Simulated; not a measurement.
# Calculations on AlPH5F

Part 1: Relaxation

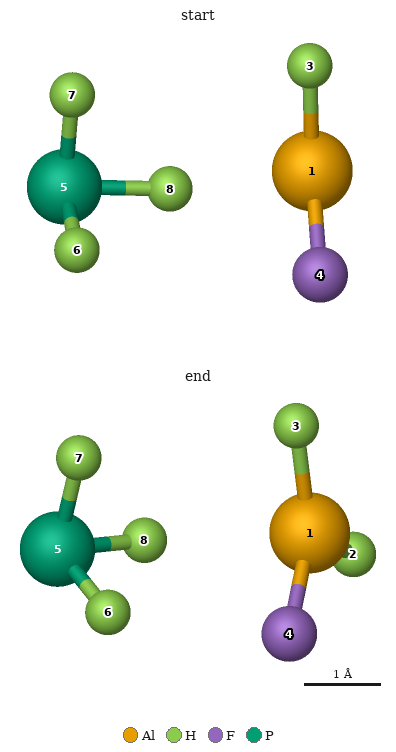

The structure of AlPH$_{5}$F before (top) and after (bottom) a relaxation, at one scale.

The picture is a ball-and-stick view, seen from a free direction.

The run was meant to prepare an end point of a later path (reaction) calculation, from a guessed geometry; whether the relaxed structure still is that end point isn't judged here.

Computed with an electronic-structure code, RKS B3LYP/def2-SVP. Settings: no spin polarisation; force threshold 0.03 eV/Å; at most 50 steps.

> What changed between the two?

After 11 accepted moves (12 points after the start) the energy has fallen by 3.73 kcal/mol. Largest force component: 0.46 eV/Å at the start, 0.023 eV/Å at the end. The line search rejected the trial step at point 11 of the run, counted from 0. The forces were under the threshold at step 8 (counted from 0), but the run went on from there. The atom that moves furthest after the best rigid fit is H2 (0.56 Å). Largest moves by element: H 0.56 Å, F 0.41 Å, P 0.24 Å, Al 0.06 Å. Near-neighbour distances that change, for instance: Al1–H2 1.564 → 1.577 Å, Al1–F4 1.672 → 1.677 Å, P5–H6 1.435 → 1.430 Å.

Part 2: Relaxation

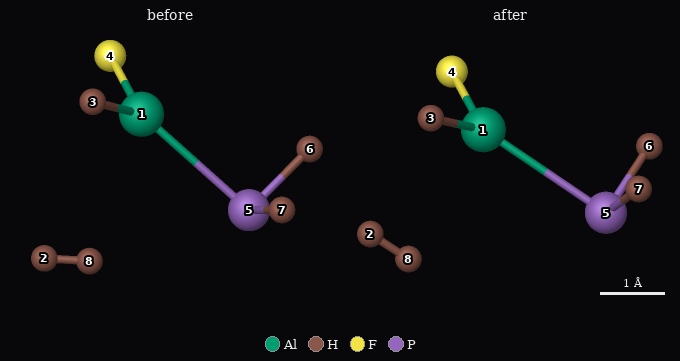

The structure of AlPH₅F before (left) and after (right) a relaxation, at one scale.

Style: ball-and-stick. Shown face on.

The run was meant to prepare an end point of a later path (reaction) calculation, from a guessed geometry; whether the relaxed structure still is that end point isn't judged here.

These are results of an electronic-structure code, RKS B3LYP/def2-SVP, not measurements. (no spin polarisation; force threshold 0.03 eV/Å; at most 50 steps)

### Describe what moved and what it gained.

H2 moves most after the best rigid fit: 0.44 Å. By element the largest moves are H 0.44 Å, P 0.30 Å, F 0.25 Å, Al 0.25 Å. Among the contacts that change: Al1–P5 2.293 → 2.338 Å, H2–H8 0.719 → 0.763 Å, Al1–H3 1.569 → 1.578 Å. Among the angles between lasting bonds that change: Al1–P5–H6 96.1° → 92.4°, Al1–P5–H7 96.0° → 92.7°. Over 13 geometry steps the energy falls by 14.1 kJ/mol. The largest force component goes from 1.8 to 0.022 eV/Å. Cost: 36 s on 1 thread of Arm Neoverse V1, with other jobs on the host, peak memory 0.14 GiB.

Limits of the set-up: the start holds two separate molecules, 2.5 Å apart at their closest, whose relative position is a soft coordinate and is computed without a dispersion correction.

Part 3: Path

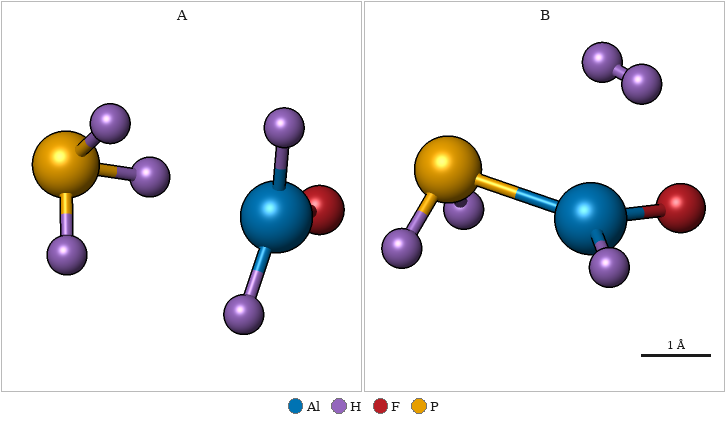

The two relaxed end points of a path for AlPH$_{5}$F, made up at the start of AlH2F and PH₃. The picture is a ball-and-stick view, seen at a tilt.

Computed with an electronic-structure code, RKS B3LYP/def2-SVP.

Set-up: 7 movable images; climbing image; force threshold 0.03 eV/Å; iteration limit 60.

Start:
```xyz
8

Al    0.0261    0.1669    0.0740
H    -0.2856    0.8095    1.4800
H     1.4387    0.0881   -0.6208
F    -1.2948   -0.3027   -0.8472
P     0.1757   -3.1038    1.1742
H    -0.7458   -2.5914    0.2085
H     1.3293   -2.7508    0.4079
H     0.1916   -1.8938    1.9444
```

End:
```xyz
8

Al    0.1248   -0.7244   -0.0865
H    -0.0386    0.6313    1.9502
H     1.3587    0.2263   -0.3374
F    -1.3666   -0.1649   -0.5989
P     0.2089   -2.8892    0.7917
H    -0.6627   -3.3973   -0.2208
H     1.4063   -3.2056    0.0765
H    -0.1956   -0.0542    2.2463
```

> What barrier does the band find between them, and by what path?

The energy climbs by 1.12 eV to image 4 and then falls by 1.23 eV, so the end point sits at −0.11 eV. Breaking: Al1–H2 (1.58 → 1.72 at the top → 2.45 Å), P5–H8 (1.43 → 1.81 at the top → 3.21 Å). Forming: Al1–P5 (3.45 → 2.60 at the top → 2.34 Å), H2–H8 (2.78 → 1.10 at the top → 0.76 Å). The band is converged.

Energies of the converged images:

```json
{"image": "0", "path (Å)": "0.00", "E (eV)": "0.000"}
{"image": "1", "path (Å)": "0.41", "E (eV)": "0.009"}
{"image": "2", "path (Å)": "0.81", "E (eV)": "0.111"}
{"image": "3", "path (Å)": "1.22", "E (eV)": "0.577"}
{"image": "4", "path (Å)": "1.62", "E (eV)": "1.121"}
{"image": "5", "path (Å)": "2.05", "E (eV)": "0.586"}
{"image": "6", "path (Å)": "2.48", "E (eV)": "0.109"}
{"image": "7", "path (Å)": "2.91", "E (eV)": "-0.075"}
{"image": "8", "path (Å)": "3.34", "E (eV)": "-0.106"}
```

The geometry at the top of the path:

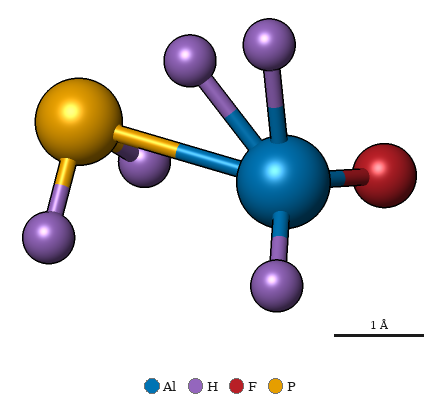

Limits of the set-up: the start holds two separate molecules, 2.6 Å apart at their closest, whose relative position is a soft coordinate and is computed without a dispersion correction.

Cost: 3.7 min on 1 thread of Arm Neoverse V1, on a shared host, peak memory 0.16 GiB.
